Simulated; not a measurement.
# ScI3 monolayer in a perpendicular field

Wanted: the out-of-plane response of the ScI3 monolayer. A positive field points along +c.

Main program and level: unnamed code; plane-wave DFT, PBE-D3(BJ), built-in PAW.

**1. The structure**

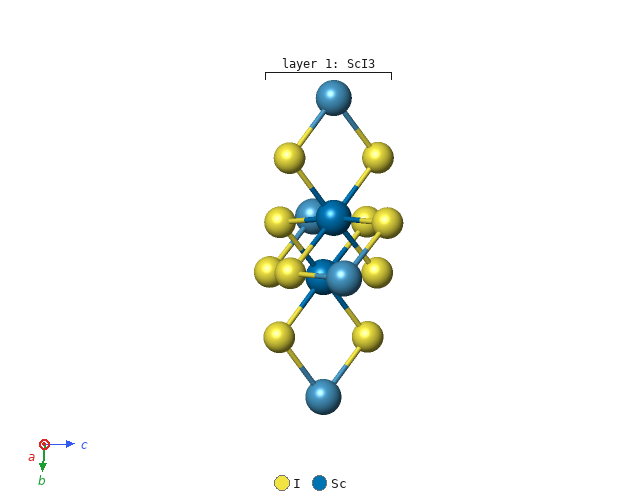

The starting structure, seen from the side, with the c axis across the page (iodine yellow, scandium blue). Some periodic images of atoms are drawn too.

The cell holds 8 atoms: 6 I and 2 Sc. Its edges and angles: a = 7.628 Å, b = 7.628 Å, c = 37.978 Å, α = 90.0°, β = 90.0°, γ = 120.0°. Vacuum lies along c.

**2. Relaxation**

The starting cell is a guess, so the in-plane lattice and the atoms are relaxed first, with the slab cut off from its images along the normal.

The input, input.yaml:

```yaml
crystal:
  lattice:
    - [7.6275, 0.0, 0.0]
    - [-3.81375, 6.6056087674, 0.0]
    - [0.0, 0.0, 37.9781399995]
  atoms:
    - { symbol: I, position: [0.64, 0.0, 0.4542086579] }
    - { symbol: I, position: [0.0, 0.64, 0.4542086579] }
    - { symbol: I, position: [0.36, 0.36, 0.4542086579] }
    - { symbol: Sc, position: [0.3333333333, 0.6666666667, 0.5] }
    - { symbol: Sc, position: [0.6666666667, 0.3333333333, 0.5] }
    - { symbol: I, position: [0.36, 0.0, 0.5457913421] }
    - { symbol: I, position: [0.0, 0.36, 0.5457913421] }
    - { symbol: I, position: [0.64, 0.64, 0.5457913421] }
  periodic: [true, true, false]
kpoints:
  mp_grid: { grid: [6, 6, 1] }
hamiltonian:
  xc: pbe
  dispersion: d3bj
scf:
  occupations: { method: fermi_dirac, width: 0.05 }
  convergence: { dr2_threshold: 1.0e-09 }
relax:
  f_tol: 0.004
  max_steps: 90
  cell: {}
output:
  write_potential: true
  write_density: true
  volumetric_format: npy
```

The run is started by

```console
dft run input.yaml --threads 4 --pin off --max-ram 6144MiB --backend cpu --events-out ev --progress --plain --runs-dir out
```

Numbers of over 12 decimals in the logs are rounded to 6 here.

The program printed:

```text
Warning: relax.cell: scf.convergence.dr2_threshold = 1e-9 eV is looser than the 4.40382508081e-10 eV advised for a relaxation that steers and ends on the stress (1e-10 eV for each atom of the cell: 8, times the square of relax.cell.stress_2d_tol = 0.05 N/m over 13.5 Å (the atoms' height at the walk's start and 5 Å past either face), 3.710e-2 GPa, over a crystal's default 0.05). What an SCF threshold leaves in a stress goes as its square root, and in the free energy as the threshold itself, and one threshold admits the most on a small cell: [figures from the program's tests cut] Set scf.convergence.dr2_threshold to 4.40382508081e-10 eV or tighter. [rest of the remark cut]
Engine: dft, x86_64-unknown-linux-gnu
Pseudopotentials: kind: paw
Pseudopotential: I, paw, valence charge 17, recommended cutoff 420 eV (normal), I.paw
Pseudopotential: Sc, paw, valence charge 11, recommended cutoff 420 eV (normal), Sc.paw
Functional definition: PBE
  parameter kappa = 0.804
  parameter beta = 0.066725
  exchange = pbe_x(kappa = kappa, mu = beta*pi^2/3)
  correlation = pbe_c(beta = beta)
Crystal: 8 atoms, lattice volume = 1913.501 Å³
Basis set: ecut = 420 eV, 37369 PW (Γ), exchange–correlation on 108×108×512 points (8 copies of the dense FFT grid, shifted against one another)
Bands: 75, of which v1, the nominal top of the filled ones, is band 62 counted from 1 (61 counted from 0)
Symmetry: 12 space group operations
Space group: P-31m (ITA 162), of the structure as read, at distance tolerance 1.2e-4 Å
k-points: 7 of 36
Non-local potential: I, projectors of the file, l = 0: 2, l = 1: 2, l = 2: 2, l = 3: 2
Non-local potential: Sc, projectors of the file, l = 0: 3, l = 1: 2, l = 2: 3, l = 3: 1
PAW form: soft (Blöchl's): semilocal exchange-correlation on the pseudo side does not see the compensation charge
PAW one-centre angular grid: I, 590 points (default); XC on 64 Gauss nodes
PAW one-centre angular grid: Sc, 590 points (default); XC on 64 Gauss nodes
Initial density: superposition of atomic densities (neutral atoms: chi_scale 0, normalization atom), corrected by the library's trained network
Initial wavefunctions: pseudopotential atomic-orbital guess
Functional: x = pbe(κ = 0.804, μ = 0.219515), c = pbe(β = 0.066725)
SCF iter   1: F=—  HF=-49360.503590 eV  |F-HF|=—  |Δ(HF+E_count)|=         —  Δρ=5.82e-4  dr2=1.44e-2  ethr=1.77e-3  ⟨swp⟩=14.0  Hψ=2761  notcnv=0
preconditioner: auto → Resta (q_TF=auto, 1.729 Å⁻¹)  ε∞=1.7  [insulator: Δε(μ)=2.123 eV  Ē_g=7.111 eV  σ=0.050 eV  W_gap=1.00  n_scr=164 (ndim 8)  ℏωp=5.9 eV  f_vac=0.803  D(μ)=0.00/eV (n_scr^D=0)  ε∞_Penn≈1.7  vacuum switching on, ρ_ref=3.7e-3 e/Å³]
SCF iter   2: F=—  HF=-49360.497080 eV  |F-HF|=—  |Δ(HF+E_count)|=   6.51e-3  Δρ=4.92e-4  dr2=1.23e-2  ethr=1.16e-5  ⟨swp⟩=4.0  Hψ=1379  notcnv=0  defer=21
SCF iter   3: F=—  HF=-49360.495510 eV  |F-HF|=—  |Δ(HF+E_count)|=   1.57e-3  Δρ=1.69e-4  dr2=5.65e-4  ethr=9.95e-6  ⟨swp⟩=2.0  Hψ=700  notcnv=0  defer=21
SCF iter   4: F=—  HF=-49360.496835 eV  |F-HF|=—  |Δ(HF+E_count)|=   1.32e-3  Δρ=5.30e-5  dr2=5.59e-5  ethr=4.56e-7  ⟨swp⟩=3.1  Hψ=832  notcnv=0  defer=21
SCF iter   5: F=—  HF=-49360.497013 eV  |F-HF|=—  |Δ(HF+E_count)|=   1.78e-4  Δρ=1.33e-5  dr2=5.08e-6  ethr=4.51e-8  ⟨swp⟩=2.0  Hψ=708  notcnv=0  defer=21
SCF iter   6: F=—  HF=-49360.497054 eV  |F-HF|=—  |Δ(HF+E_count)|=   4.10e-5  Δρ=2.62e-6  dr2=1.67e-7  ethr=4.10e-9  ⟨swp⟩=4.0  Hψ=1227  notcnv=0  defer=21
SCF iter   7: F=—  HF=-49360.497054 eV  |F-HF|=—  |Δ(HF+E_count)|=   5.31e-7  Δρ=9.59e-7  dr2=3.64e-8  ethr=1.34e-10  ⟨swp⟩=3.1  Hψ=1061  notcnv=0  defer=21
SCF iter   8: F=—  HF=-49360.497055 eV  |F-HF|=—  |Δ(HF+E_count)|=   1.59e-7  Δρ=3.11e-7  dr2=2.41e-9  ethr=2.94e-11  ⟨swp⟩=3.4  Hψ=1095  notcnv=0  defer=21
SCF iter   9: F=-49360.497055 eV  HF=-49360.497055 eV  |F-HF|=1.59e-9  |Δ(HF+E_count)|=   2.70e-8  Δρ=8.92e-8  dr2=4.63e-10  ethr=1.00e-12  ⟨swp⟩=10.1  Hψ=3038  notcnv=0
SCF 1 converged in 9 iterations: F = -49360.497055 eV  dr2 = 4.63e-10
  greatest PAW one-centre occupation: 0.999 electrons in one spin orbital (limit 2), on the I atom at site 6 (counted from 0), in its partial waves of l = 2
relax step   1: F+E_penalty+E_count = -49360.49705454 eV  Δ(F+E_penalty+E_count) = +0.000e0 eV  max|allowed force component| = 5.544e-1 eV/Å  Δτ_max = 0.0000 Å  P = -2.345 N/m  Ω = 1913.501 Å³  fix = [c, alpha, beta]  reactions: c -0.000 N/m  (9 SCF iters, accepted)
Crystal: 8 atoms, lattice volume = 1849.779 Å³
Basis set: ecut = 420 eV, 36283 PW (Γ), exchange–correlation on 108×108×512 points (8 copies of the dense FFT grid, shifted against one another)
Initial density: handed on by an earlier stage of this run
Initial wavefunctions: those handed on with the density
iter 1 solved again at ethr=5.74e-4 eV; its pass at ethr=3.10e-3 eV (dr2=7.12e-1 eV) is discarded
SCF iter   1: F=—  HF=-49360.949004 eV  |F-HF|=—  |Δ(HF+E_count)|=         —  Δρ=3.66e-3  dr2=7.24e-1  ethr=5.74e-4  ⟨swp⟩=2.6  Hψ=3276  notcnv=0
preconditioner: auto → Resta (q_TF=auto, 1.739 Å⁻¹)  ε∞=1.7  [insulator: Δε(μ)=2.061 eV  Ē_g=7.400 eV  σ=0.050 eV  W_gap=1.00  n_scr=152 (ndim 8)  ℏωp=6.0 eV  f_vac=0.809  D(μ)=0.00/eV (n_scr^D=0)  ε∞_Penn≈1.7  vacuum switching on, ρ_ref=4.0e-3 e/Å³]
SCF iter   2: F=—  HF=-49360.960051 eV  |F-HF|=—  |Δ(HF+E_count)|=   1.10e-2  Δρ=3.60e-3  dr2=6.51e-1  ethr=5.74e-4  ⟨swp⟩=5.4  Hψ=1253  notcnv=0  defer=3
SCF iter   3: F=—  HF=-49360.831946 eV  |F-HF|=—  |Δ(HF+E_count)|=   1.28e-1  Δρ=8.35e-4  dr2=8.24e-3  ethr=5.25e-4  ⟨swp⟩=4.1  Hψ=800  notcnv=0  defer=31
SCF iter   4: F=—  HF=-49360.833840 eV  |F-HF|=—  |Δ(HF+E_count)|=   1.89e-3  Δρ=4.51e-4  dr2=1.07e-2  ethr=6.65e-6  ⟨swp⟩=3.0  Hψ=1151  notcnv=0  defer=33
SCF iter   5: F=—  HF=-49360.832146 eV  |F-HF|=—  |Δ(HF+E_count)|=   1.69e-3  Δρ=9.89e-5  dr2=4.59e-4  ethr=6.65e-6  ⟨swp⟩=2.6  Hψ=783  notcnv=0  defer=33
SCF iter   6: F=—  HF=-49360.832062 eV  |F-HF|=—  |Δ(HF+E_count)|=   8.39e-5  Δρ=2.73e-5  dr2=2.31e-5  ethr=3.70e-7  ⟨swp⟩=3.1  Hψ=829  notcnv=0  defer=33
SCF iter   7: F=—  HF=-49360.832058 eV  |F-HF|=—  |Δ(HF+E_count)|=   3.80e-6  Δρ=7.72e-6  dr2=2.54e-6  ethr=1.87e-8  ⟨swp⟩=3.1  Hψ=763  notcnv=0  defer=33
SCF iter   8: F=—  HF=-49360.832123 eV  |F-HF|=—  |Δ(HF+E_count)|=   6.46e-5  Δρ=9.71e-7  dr2=2.96e-8  ethr=2.05e-9  ⟨swp⟩=2.0  Hψ=687  notcnv=0  defer=33
SCF iter   9: F=—  HF=-49360.832123 eV  |F-HF|=—  |Δ(HF+E_count)|=   1.57e-8  Δρ=2.26e-7  dr2=1.25e-9  ethr=2.39e-11  ⟨swp⟩=3.1  Hψ=1084  notcnv=0  defer=33
[...]
SCF iter   6: F=—  HF=-49360.947756 eV  |F-HF|=—  |Δ(HF+E_count)|=   2.72e-5  Δρ=4.31e-6  dr2=5.29e-7  ethr=1.22e-8  ⟨swp⟩=2.9  Hψ=871  notcnv=0
SCF iter   7: F=—  HF=-49360.947829 eV  |F-HF|=—  |Δ(HF+E_count)|=   7.21e-5  Δρ=1.34e-6  dr2=2.36e-8  ethr=4.26e-10  ⟨swp⟩=3.4  Hψ=1050  notcnv=0
SCF iter   8: F=—  HF=-49360.947829 eV  |F-HF|=—  |Δ(HF+E_count)|=   5.47e-8  Δρ=3.19e-7  dr2=1.63e-9  ethr=1.90e-11  ⟨swp⟩=3.4  Hψ=1065  notcnv=0
SCF iter   9: F=-49360.947829 eV  HF=-49360.947829 eV  |F-HF|=5.31e-10  |Δ(HF+E_count)|=   7.20e-9  Δρ=5.45e-8  dr2=1.35e-10  ethr=1.00e-12  ⟨swp⟩=10.6  Hψ=3185  notcnv=0
SCF 3 converged in 9 iterations: F = -49360.947829 eV  dr2 = 1.35e-10
relax step   3: F+E_penalty+E_count = -49360.94782862 eV  Δ(F+E_penalty+E_count) = -1.157e-1 eV  max|allowed force component| = 5.325e-2 eV/Å  Δτ_max = 0.0577 Å  P = -0.555 N/m  Ω = 1787.406 Å³  energy of the carried Pulay correction = +2.109e-3 eV  fix = [c, alpha, beta]  reactions: c -0.000 N/m  (9 SCF iters, accepted)
[...]
relax step   4: F+E_penalty+E_count = -49361.01940796 eV  Δ(F+E_penalty+E_count) = -7.158e-2 eV  max|allowed force component| = 2.871e-2 eV/Å  Δτ_max = 0.0932 Å  P = +0.136 N/m  Ω = 1670.582 Å³  energy of the carried Pulay correction = +4.196e-3 eV  fix = [c, alpha, beta]  reactions: c +0.000 N/m  (9 SCF iters, accepted)
[...]
relax step   5: F+E_penalty+E_count = -49361.02076149 eV  Δ(F+E_penalty+E_count) = -1.354e-3 eV  max|allowed force component| = 1.270e-2 eV/Å  Δτ_max = 0.0177 Å  P = -0.036 N/m  Ω = 1679.635 Å³  energy of the carried Pulay correction = +4.030e-3 eV  fix = [c, alpha, beta]  reactions: c -0.000 N/m  (7 SCF iters, accepted)
[...]
relax step   6: F+E_penalty+E_count = -49361.02096291 eV  Δ(F+E_penalty+E_count) = -2.014e-4 eV  max|allowed force component| = 2.108e-4 eV/Å  Δτ_max = 0.0060 Å  P = -0.004 N/m  Ω = 1679.463 Å³  energy of the carried Pulay correction = +4.033e-3 eV  fix = [c, alpha, beta]  reactions: c -0.000 N/m  (7 SCF iters, accepted)
Basis set: ecut = 420 eV, 32737 PW (Γ), exchange–correlation on 96×96×512 points (8 copies of the dense FFT grid, shifted against one another)
Initial wavefunctions: pseudopotential atomic-orbital guess (no wavefunctions were taken with the density)
iter 1 solved again at ethr=3.77e-7 eV; its pass at ethr=3.10e-3 eV (dr2=4.68e-4 eV) is discarded
SCF iter   1: F=—  HF=-49361.016850 eV  |F-HF|=—  |Δ(HF+E_count)|=         —  Δρ=4.54e-5  dr2=4.77e-6  ethr=3.77e-7  ⟨swp⟩=6.6  Hψ=4839  notcnv=0
preconditioner: auto → Resta (q_TF=auto, 1.767 Å⁻¹)  ε∞=1.7  [insulator: Δε(μ)=2.043 eV  Ē_g=7.685 eV  σ=0.050 eV  W_gap=1.00  n_scr=140 (ndim 8)  ℏωp=6.3 eV  f_vac=0.803  D(μ)=0.00/eV (n_scr^D=0)  ε∞_Penn≈1.7  vacuum switching on, ρ_ref=4.3e-3 e/Å³]
SCF iter   2: F=—  HF=-49361.017168 eV  |F-HF|=—  |Δ(HF+E_count)|=   3.18e-4  Δρ=2.21e-5  dr2=1.18e-6  ethr=3.85e-9  ⟨swp⟩=2.6  Hψ=1017  notcnv=0
SCF iter   3: F=—  HF=-49361.017170 eV  |F-HF|=—  |Δ(HF+E_count)|=   2.18e-6  Δρ=5.34e-6  dr2=1.02e-6  ethr=9.50e-10  ⟨swp⟩=3.7  Hψ=1218  notcnv=0
SCF iter   4: F=—  HF=-49361.017170 eV  |F-HF|=—  |Δ(HF+E_count)|=   1.23e-7  Δρ=2.44e-6  dr2=9.26e-8  ethr=8.20e-10  ⟨swp⟩=2.0  Hψ=662  notcnv=0
SCF iter   5: F=—  HF=-49361.017170 eV  |F-HF|=—  |Δ(HF+E_count)|=   1.19e-8  Δρ=6.16e-7  dr2=3.25e-9  ethr=7.47e-11  ⟨swp⟩=2.7  Hψ=721  notcnv=0
SCF iter   6: F=-49361.017170 eV  HF=-49361.017170 eV  |F-HF|=8.29e-10  |Δ(HF+E_count)|=   2.80e-9  Δρ=8.37e-8  dr2=2.61e-10  ethr=1.00e-12  ⟨swp⟩=17.9  Hψ=3994  notcnv=0
SCF 7 converged in 6 iterations: F = -49361.017170 eV  dr2 = 2.61e-10
relax step   7: F+E_penalty+E_count = -49361.01716996 eV  Δ(F+E_penalty+E_count) = +3.793e-3 eV  max|allowed force component| = 1.407e-4 eV/Å  Δτ_max = 0.0000 Å  P = -0.007 N/m  Ω = 1679.463 Å³  fix = [c, alpha, beta]  reactions: c -0.000 N/m  stress off target by 7.40e-3 N/m on what of the cell is left free  SCF on the basis re-selected at this cell (its energy is not comparable with the rows above)  (6 SCF iters)
basis re-selected at this cell: Δ(F+E_penalty+E_count) = +3.793e-3 eV, ΔP = -0.004 N/m vs the last step (what re-selecting the basis moved, of the pressure what is left beyond the Pulay correction that the steps carried, after the strain that the cell walked since its last selection, with what the two solves' SCF thresholds leave and, on support functions, any second-order correction that the steps lacked; it is no measure of the basis error at this ecutwfc). The dense FFT grid was sized anew with the basis: this SCF ran on 48×48×256 points, the steps before it on 54×54×256, so part of this shift can come from that change (see relax.cell in the input reference). [rest of the remark cut]
SCF converged after 6 iterations
Free energy (F): -49361.017170 eV
Harris-Foulkes:  -49361.017170 eV  (|F-HF|=8.29e-10)
Internal energy: -49361.017170 eV  (E = F + TS)
E sigma→0 (E₀):  -49361.017170 eV
Fermi energy:    -5.143208 eV
--- Per-component energies (eV) ---
  E_band       = -4117.452986
  E_kinetic    = 1653.025762
  E_local      = -254736.016916  (includes V_loc(G=0)·N_el)
  E_nonlocal   = -382.288211
  E_hartree    = 126554.430930
  E_xc         = -977.188433
  E_vxc        = -1029.915057  (∫ρ·V_xc dr)
  E_paw        = -30808.123881  (= ΣΔE_a)
  E_vpaw       = -2731.123635  (= ΣTr[D̂ρ^β])
  E_aug_tail   = -0.000060  (compensation charges beyond the density's cutoff)
  E_ewald      = 109336.994971
  E_disp       = -1.851332  (pairwise vdW)
  E_smearing   = -0.000000  (= −TS)
  E_closure    = 0.000000  (closes the sum)
  Σ components = -49361.017170   (vs F -49361.017170, Δ=0.00e0)
--- Forces (eV/Å), atoms counted from 1 ---
  atom   1  I     -0.00014074     0.00000000     0.00014045
  atom   2  I      0.00007037    -0.00012188     0.00014045
  atom   3  I      0.00007037     0.00012188     0.00014045
  atom   4  Sc     0.00000000    -0.00000000     0.00000000
  atom   5  Sc    -0.00000000     0.00000000    -0.00000000
  atom   6  I      0.00014074    -0.00000000    -0.00014045
  atom   7  I     -0.00007037     0.00012188    -0.00014045
  atom   8  I     -0.00007037    -0.00012188    -0.00014045
  max |Σ_I F_I| component: 7.86e-19 eV/Å
--- 2D stress c σ (N/m, compression-positive) ---
       -0.007398      -0.000000      -0.000000
       -0.000000      -0.007398      -0.000000
       -0.000000      -0.000000      -0.000000
  P = ½ c Tr σ = -0.0074 N/m
--- Band table (eV; the first three rows and the last of 7) ---
  k-point 0: bands = [... 58 lower, -6.5571, -6.5571, -6.1265, -6.1265, -3.8070, -3.8070, -3.7766, -3.7314, ... 9 higher]
  k-point 1: bands = [... 58 lower, -6.6188, -6.5801, -6.4819, -6.2180, -3.8841, -3.7961, -3.7655, -3.5939, ... 9 higher]
  k-point 2: bands = [... 58 lower, -6.9377, -6.6695, -6.5950, -6.3511, -3.9790, -3.9453, -3.7029, -3.5560, ... 9 higher]
  k-point 6: bands = [... 58 lower, -6.8002, -6.8002, -6.5289, -6.5289, -4.0404, -4.0404, -3.8916, -3.5639, ... 9 higher]
  ° read free of the cell's end (the report's vacuum.weakly_bound_levels)
--- Relaxed structure (6 steps of the walk, 6 accepted, 1 SCFs on fresh bases) ---
  F+E_penalty+E_count = -49361.01716996 eV   max|allowed force component| = 1.407e-4 eV/Å   (the final SCF, on the basis selected at the relaxed cell)
  cell:  # Å, volume = 1679.4631 Å³
    - [7.145836, 0, 0]
    - [-3.572918, 6.188476, 0]
    - [0, 0, 37.9781399995]
  atoms:
    - { symbol: I, position: [0.654900, -3.4468050446191006e-19, 0.455832] }
    - { symbol: I, position: [0, 0.654900, 0.455832] }
    - { symbol: I, position: [0.345100, 0.345100, 0.455832] }
    - { symbol: Sc, position: [0.333333, 0.666667, 0.5] }
    - { symbol: Sc, position: [0.666667, 0.333333, 0.5] }
    - { symbol: I, position: [0.345100, -3.4468050446191155e-19, 0.544168] }
    - { symbol: I, position: [0, 0.345100, 0.544168] }
    - { symbol: I, position: [0.654900, 0.654900, 0.544168] }
```

Run time: 96 s. Hardware: 4 threads of Intel Xeon Platinum 8375C at 2.90GHz (Ice Lake), shared host; peak memory 3.6 GiB; 6.1 min of CPU time.

The steps of the relaxation:

| step | energy less that of the first step (eV) | largest force component (eV/Å) | volume (Å³) |
| --- | --- | --- | --- |
| 1 | 0.0000 | 0.5544 | 1913.50 |
| 2 | -0.3351 | 0.2172 | 1849.78 |
| 3 | -0.4508 | 0.0532 | 1787.41 |
| 4 | -0.5224 | 0.0287 | 1670.58 |
| 5 | -0.5237 | 0.0127 | 1679.63 |
| 6 | -0.5239 | 0.0002 | 1679.46 |
| 7* | -0.5201 | 0.0001 | 1679.46 |

Relaxation steps marked * repeat the geometry before them on a plane-wave basis chosen anew for their cell, so energy and pressure can jump there.

The run keeps the 12 symmetry operations that it works with, so distortions that break them were not tested.

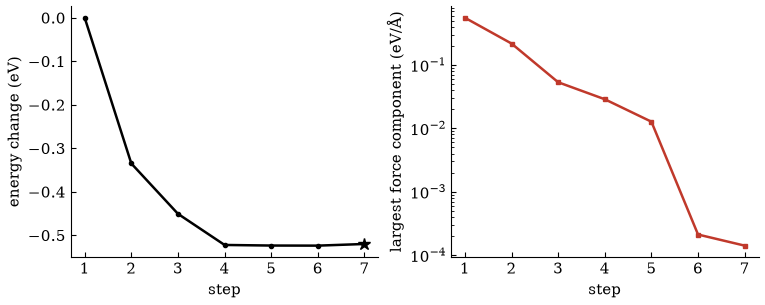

Energy and largest force along the relaxation. Stars mark steps on a basis chosen anew.

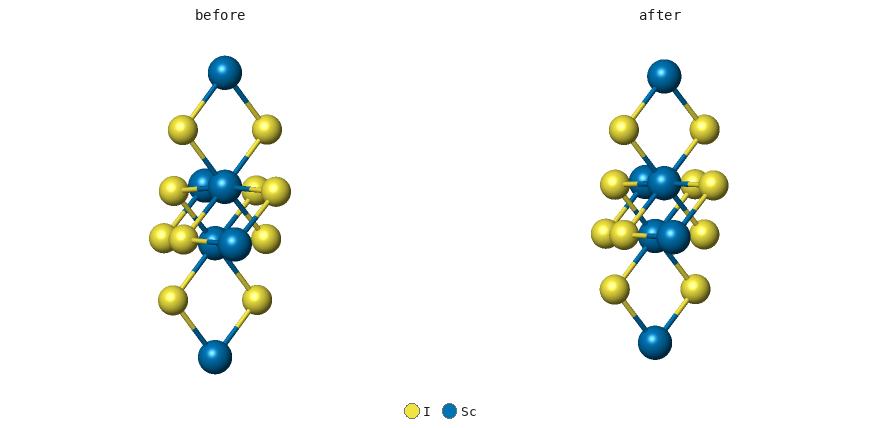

Before and after, at one scale.

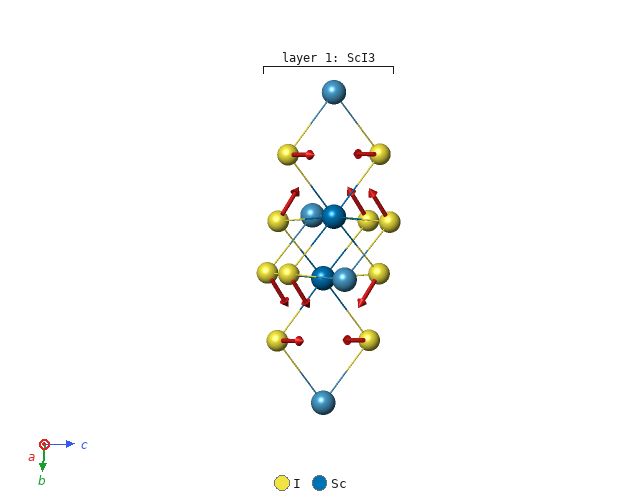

Displacements in the relaxation, exaggerated, measured against the changing cell; the longest in the cell stands for 0.12 Å. Some periodic images of atoms are drawn too.

| cell as run | before | after | change |
| --- | --- | --- | --- |
| a (Å) | 7.628 | 7.146 | -6.3 % |
| b (Å) | 7.628 | 7.146 | -6.3 % |

The atoms that moved most (Å, along periodic axes as changes of fractional coordinates times the final cell, across vacuum about the mean position):

| atom | dx | dy | dz | length |
| --- | --- | --- | --- | --- |
| I3 | -0.053 | -0.092 | 0.062 | 0.123 |
| I1 | 0.106 | 0.000 | 0.062 | 0.123 |
| I2 | -0.053 | 0.092 | 0.062 | 0.123 |
| I7 | 0.053 | -0.092 | -0.062 | 0.123 |
| I8 | 0.053 | 0.092 | -0.062 | 0.123 |
| I6 | -0.106 | 0.000 | -0.062 | 0.123 |

This step gave:

| Item | Value |
| --- | --- |
| gap on the k-mesh | 2.043 eV |

The lattice constant a goes from 7.628 to 7.146 Å.

(Part 1 of 2 ends here.)

[Logs are printed without paths, hosts, clocks, repeated set-up lines and the standing remarks that a program may print on its own settings, such as how far it seeks lower states.]

[Hosts, paths, dates, database ids (printed as entryN), source tags and the programs' standing remarks are cut or masked in the printed files.]

[Maps of the electrostatic potential energy from the program leave out the sawtooth potential of an applied field or a dipole correction, so their vacuum need not be flat; planar profiles and work functions include it.]
